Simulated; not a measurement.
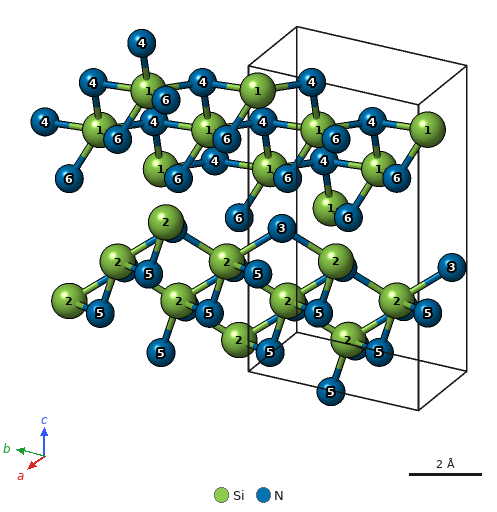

This is the input geometry for a relaxation of crystalline SiN2 (built on the 2H molybdenite_194 type) (coarse preliminary run). The picture is a ball-and-stick view of the conventional cell (2 times the calculation's cell), repeated 2 × 2 × 1 with one cell outlined, seen from a free direction. Lengths and directions refer to the drawn axes.

Case: the structure that the rattled 2H molybdenite type (P6_3/mmc, No. 194) fell into.

Method: DFT PBE, scalar-relativistic, plane waves, PAW.

The input:
```yaml
crystal:
  lattice:
    - [1.4386873418, -2.6883752669, 0.0]
    - [1.4386873418, 2.6883752669, 0.0]
    - [0.0, 0.0, 9.4669542205]
  atoms:
    - { symbol: Si, position: [0.769422287, 0.230577713, 0.2390769333] }
    - { symbol: Si, position: [0.230577713, 0.769422287, 0.7390769333] }
    - { symbol: "N", position: [0.9129665606, 0.0870334394, 0.6715380312] }
    - { symbol: "N", position: [0.0870334394, 0.9129665606, 0.1715380312] }
    - { symbol: "N", position: [0.7699329538, 0.2300670462, 0.8390220415] }
    - { symbol: "N", position: [0.2300670462, 0.7699329538, 0.3390220415] }
basis:
  ecutwfc: 420
kpoints:
  mp_grid: { grid: [6, 6, 2] }
hamiltonian:
  xc: pbe
scf:
  occupations: { method: gaussian, width: 0.1 }
  lower_state_search: "off"
output:
  forces: true
  stress: true
  eigenvalues: true
relax:
  adjacent_minimum: "off"
  f_tol: 0.04
  max_steps: 70
  cell: { stress_tol: 0.4 }
```

Command:
```bash
dft run input.yaml --threads 1 --pin off --max-ram 2560MiB --backend cpu --events-out ev --progress --plain --runs-dir out
```

**Where does the relaxation end?**

The largest moves relative to the cell, 0.024 Å, are those of N5 and N6. N5 goes along [0 −3 −1]. Largest moves by element: N 0.024 Å, Si 0.011 Å. Cell: a unchanged at 2.877 Å, b 5.377 → 5.378 Å (0.0 %), c 9.467 → 9.351 Å (−1.2 %). Volume −1.2 %. Some distances before and after: Si1–N4 1.823 → 1.795 Å, Si1–N4 (another image) 1.855 → 1.866 Å, Si1–N6 1.735 → 1.743 Å. The space group stays Cmc2_1 (No. 36). After 3 accepted moves (4 points after the start) the energy has fallen by 3.1 meV per atom. Largest force component: 0.53 eV/Å at the start, 0.022 eV/Å at the end. The pressure goes from 0.17 to −0.06 GPa. The SCF was repeated once at an unchanged geometry on a basis and grid sized afresh for the cell, which shifted the energy by 0.4 meV per atom at most.

History of the run:

```tsv
step	E − E(0), meV/atom	largest force component, eV/Å	pressure, GPa	volume, Å³/atom	note
0	0.00	0.5288	0.17	12.205	
1	-1.41	0.4025	0.14	12.171	
2	-3.38	0.0452	-0.01	12.063	
3	-3.47	0.0214	0.00	12.057	
4	-3.07	0.0216	-0.06	12.057	same geometry, new basis
```

Final geometry:

```
Si N
1.0
     1.43847   -2.68889    0.00000
     1.43847    2.68889    0.00000
     0.00000    0.00000    9.35132
Si N
2 4
Direct
  0.77085 0.22915 0.23828
  0.22915 0.77085 0.73828
  0.91669 0.08331 0.67092
  0.08331 0.91669 0.17092
  0.77370 0.22630 0.84044
  0.22630 0.77370 0.34044
```

After the run, drawn alike:

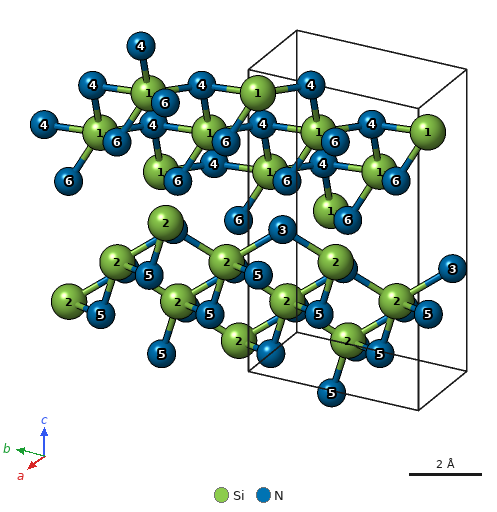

The PBE cell relaxation behind this (6 atoms in its input) needed 18 s of wall time on one thread of Intel Xeon Platinum 8488C (Sapphire Rapids), with a peak memory of 0.4 GiB. The host was shared, so the time is rough. The program was a development build.
